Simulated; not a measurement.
# States layer by layer in 2H-WTe₂ monolayer

The density of states of 2H-WTe₂ monolayer, projected onto the atoms of each layer (PBE-D3(BJ), 18 × 18 k-points in the plane). Symbols along the top name the layers, the dashed line is the valence edge. The brightest or darkest 1 % of values share one colour.

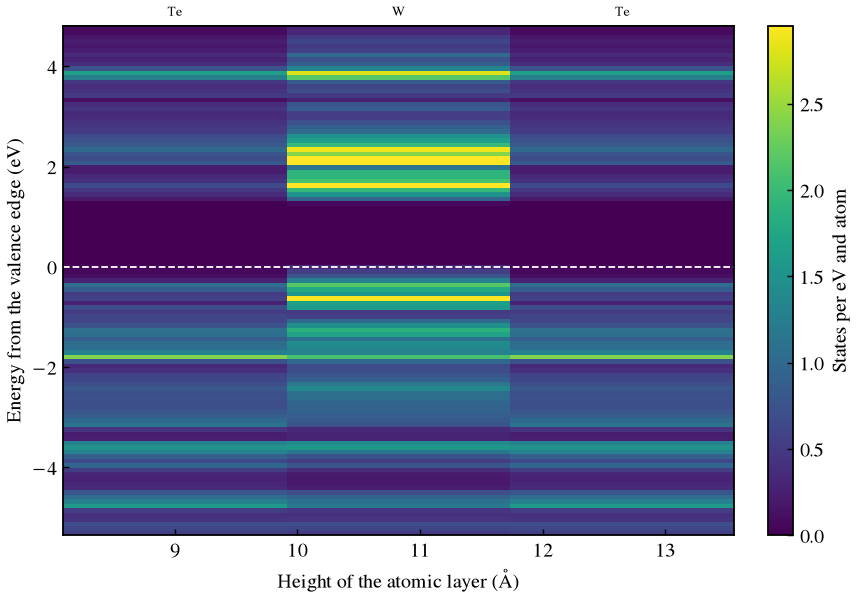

On this mesh of k-points the gap is 1.20 eV, and no layer has states in it. In the top 1 eV of the valence band the W layer at 10.8 Å has the most states per atom (1.31 per eV), in the lowest 1 eV of the conduction band the W layer at 10.8 Å (1.99). Only some of the empty bands were computed, so the map stops below the last of them and may lack states near its top. Spin–orbit coupling is left out. Whether such a sheet can be made isn't tested here.

Run time: 12 s on 2 threads of AMD EPYC 9R14 (Zen 4), shared host (SCF, bands and DOS, PBE-D3(BJ), Te2W, 3 atoms, k-mesh 18×18×1, cutoff 420 eV).
